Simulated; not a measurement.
**GeSiH6O (SMILES [SiH3][O][GeH3]) at B3LYP/6-31G(d) (spherical functions)**

What is the vertical singlet–triplet gap of GeSiH6O at B3LYP/6-31G* (spherical functions)? 

Program for the calculation: unnamed code.

75 further runs of the same task are left out: 75 set aside as unsound or not needed.

### 1 Starting point

GeSiH6O: 9 atoms, total charge 0, spin state singlet. As SMILES, `[SiH3][O][GeH3]`. The coordinates come from a PBE0-D4/def2-TZVP relaxation.

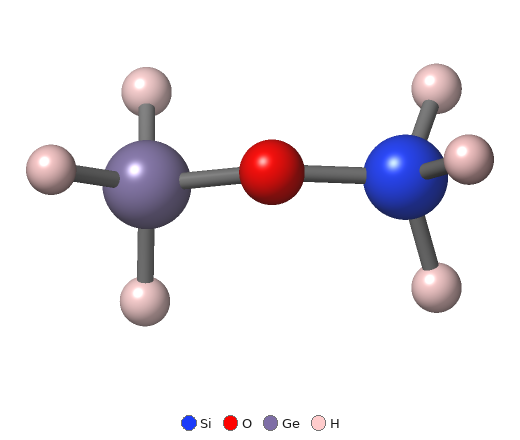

The structure, seen from a chosen angle (silicon blue, oxygen red, germanium purple, hydrogen pink).

### 2 A single-point energy at B3LYP/6-31G(d) (spherical functions)

run.yaml

```yaml
crystal:
  periodic: [false, false, false]
  atoms:
    - symbol: Si
      position_ang: [-0.686600, 1.033100, -0.921400]
    - symbol: O
      position_ang: [0.592700, 0.201900, -0.339400]
    - symbol: Ge
      position_ang: [0.809800, -1.049500, 0.901700]
    - symbol: H
      position_ang: [-1.697500, 0.113200, -1.514500]
    - symbol: H
      position_ang: [-0.195800, 1.964800, -1.966700]
    - symbol: H
      position_ang: [-1.355600, 1.810800, 0.159300]
    - symbol: H
      position_ang: [2.310800, -1.355600, 0.917000]
    - symbol: H
      position_ang: [-0.018800, -2.280500, 0.498400]
    - symbol: H
      position_ang: [0.329300, -0.484400, 2.248700]
basis:
  gaussian: {orbitals: 6-31G_st_-spherical.json}
hamiltonian: {xc: {name: B3LYP}}
accuracy: high
output: {orbitals: {seedname: orbitals}}
```

The basis set 6-31G* is read from a file made from the Basis Set Exchange's data (not shown).

Launch:

```bash
$ dft run run.yaml --threads 1 --pin off --max-ram 3480MiB --events-out events.jsonl --progress --plain --runs-dir runs
```

Log:

```text
Warning: RAYON_NUM_THREADS=1 ignored (pool sized by the plan → 1); use --threads N
Functional definition: B3LYP
  name "B3LYP"
  parameter a0 = 0.2
  parameter ax = 0.72
  parameter ac = 0.81
  exchange = (1 - a0 - ax)*slater_x + ax*b88_x + a0*exact_x
  correlation = (1 - ac)*vwn_rpa_c + ac*lyp_c
1680 factors; integrals over basis functions are off by at most 4.8e-9 eV
mean field evaluation 1: about -66529.9656 eV, gradient 5.4e1 eV
mean field evaluation 2: about -66511.1819 eV, gradient 1.1e2 eV
mean field evaluation 4: about -66534.9021 eV, gradient 3.9e0 eV
mean field evaluation 8: about -66535.0656 eV, gradient 2.2e-1 eV
mean field evaluation 16: about -66535.0658 eV, gradient 3.8e-6 eV
mean field -66535.06581009 eV, -2445.1185694333 hartree, gradient 2.5e-8 eV, S^2 0.000000; 0 other end points of the search recorded, 0 dependent functions left out
reference -66535.06585546 eV, -2445.1185711006 hartree; 30, 30 occupied and 46, 46 virtual orbitals, 1680 factors
Total energy: -66535.06585546 eV, -2445.1185711006 hartree
```

Run time: 4.5 s. Hardware: 1 thread of Intel Xeon 6975P-C (Granite Rapids), shared host; peak memory 0.28 GiB.

### 3 The triplet, same level

input.yaml

```yaml
crystal:
  periodic: [false, false, false]
  atoms:
    - {symbol: Si, position_ang: [-0.686600, 1.033100, -0.921400]}
    - {symbol: O, position_ang: [0.592700, 0.201900, -0.339400]}
    - {symbol: Ge, position_ang: [0.809800, -1.049500, 0.901700]}
    - {symbol: H, position_ang: [-1.697500, 0.113200, -1.514500]}
    - {symbol: H, position_ang: [-0.195800, 1.964800, -1.966700]}
    - {symbol: H, position_ang: [-1.355600, 1.810800, 0.159300]}
    - {symbol: H, position_ang: [2.310800, -1.355600, 0.917000]}
    - {symbol: H, position_ang: [-0.018800, -2.280500, 0.498400]}
    - {symbol: H, position_ang: [0.329300, -0.484400, 2.248700]}
basis:
  gaussian:
    orbitals: 6-31G_st_-spherical.json
magnetization:
  spin_polarized: true
  initial_magnetization: 2
hamiltonian:
  xc: {name: B3LYP}
accuracy: high
output: {orbitals: {seedname: orbitals}}
```

The basis set 6-31G* is read from a file made from the Basis Set Exchange's data (not shown).

Launch:

```bash
$ dft run input.yaml --threads 1 --pin off --max-ram 3480MiB --events-out events.jsonl --progress --plain --runs-dir runs
```

Log:

```text
Warning: RAYON_NUM_THREADS=1 ignored (pool sized by the plan → 1); use --threads N
Functional definition: B3LYP
  name "B3LYP"
  parameter a0 = 0.2
  parameter ax = 0.72
  parameter ac = 0.81
  exchange = (1 - a0 - ax)*slater_x + ax*b88_x + a0*exact_x
  correlation = (1 - ac)*vwn_rpa_c + ac*lyp_c
1680 factors; integrals over basis functions are off by at most 4.8e-9 eV
mean field evaluation 1: about -66522.4314 eV, gradient 3.9e1 eV
mean field evaluation 2: about -66484.5543 eV, gradient 9.8e1 eV
mean field evaluation 4: about -66528.2703 eV, gradient 7.5e0 eV
mean field evaluation 8: about -66528.5181 eV, gradient 4.7e-1 eV
mean field evaluation 16: about -66528.6828 eV, gradient 4.4e-3 eV
mean field evaluation 32: about -66528.6828 eV, gradient 1.7e-6 eV
mean field -66528.68279736 eV, -2444.8839980421 hartree, gradient 7.0e-8 eV, S^2 2.006076; 6 other end points of the search recorded, 0 dependent functions left out
reference -66528.68284389 eV, -2444.8839997522 hartree; 31, 29 occupied and 45, 47 virtual orbitals, 1680 factors
Total energy: -66528.68284389 eV, -2444.8839997522 hartree
```

Run time: 11 s. Hardware: 1 thread of Intel Xeon 6975P-C (Granite Rapids), shared host; peak memory 0.41 GiB.

### 4 Outcome

Level: B3LYP/6-31G* (spherical functions).

| quantity | value |
| --- | --- |
| singlet: total energy | -2445.11857 Eh |
| singlet: HOMO energy | -7.99 eV |
| singlet: LUMO energy | -0.20 eV |
| singlet: HOMO–LUMO gap | 7.79 eV |
| triplet: total energy | -2444.88400 Eh |
| triplet: HOMO energy (highest over α and β) | -2.06 eV |
| triplet: ⟨S²⟩ | 2.006 |
| vertical energy of the triplet above the singlet | 6.383 eV |

**Reading.** At this shape the triplet lies 6.38 eV (616 kJ/mol) above the singlet.
